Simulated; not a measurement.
C₄Ti₄

Input

```
crystal:
  periodic: [false, false, false]
  atoms:
    - {symbol: Ti, position_ang: [-1.230231, 1.920794, -0.545343]}
    - {symbol: Ti, position_ang: [-0.625496, -0.521348, -1.058422]}
    - {symbol: Ti, position_ang: [-0.413366, -0.317921, 1.595312]}
    - {symbol: Ti, position_ang: [1.725681, -0.152008, -0.255434]}
    - {symbol: C, position_ang: [-0.786823, -1.813719, 0.516226]}
    - {symbol: C, position_ang: [0.575445, -1.569880, 0.299636]}
    - {symbol: C, position_ang: [0.241519, 1.104866, 0.430138]}
    - {symbol: C, position_ang: [0.513251, 1.349216, -0.982123]}
basis:
  gaussian: {orbitals: def2-TZVP, initial_orbitals: start.molden}
hamiltonian: {xc: pbe0, dispersion: d4}
scf: {omitted_lower_state_checks: [starts]}
output: {orbitals: {seedname: orbitals}}
```

Command:

```sh
dft run in.yaml --threads 4 --pin off --events-out ev --progress --plain --max-ram 6963MiB
```

Geometry: PBE0-D4/def2-SVP.

Method: RKS PBE0-D4/def2-TZVP.

Question: What can the converged electron density and electron localisation function tell about the bonding?

Answer: C–C (1.46 Å): the density is about 1.7 e/Å³ at the midpoint; the ELF peaks at about 0.85 between the atoms (a covalent bond).
C–Ti (1.95 Å): ρ is about 0.81 e/Å³ halfway; the ELF peaks at about 0.80 in the valence shell of C, 0.7 Å from its nucleus, and is about 0.30 at the midpoint.

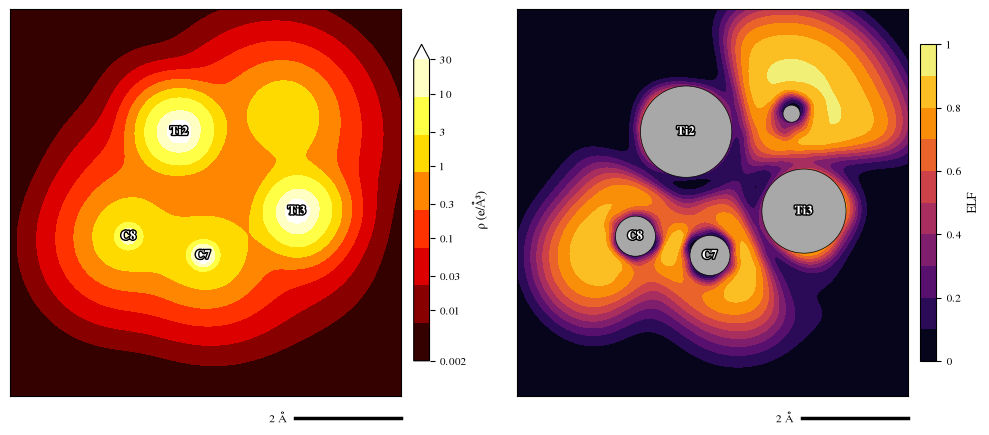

Computed electron density and electron localisation function on the plane of atoms Ti2, Ti3 and C7, in this order. Grey discs cover the atomic cores in the ELF map. 

The PBE0-D4/def2-TZVP single point behind this (8 atoms in its input) needed 36 s on 4 threads of Arm Neoverse V1. The host was shared, so the time is rough. The program was a development build.
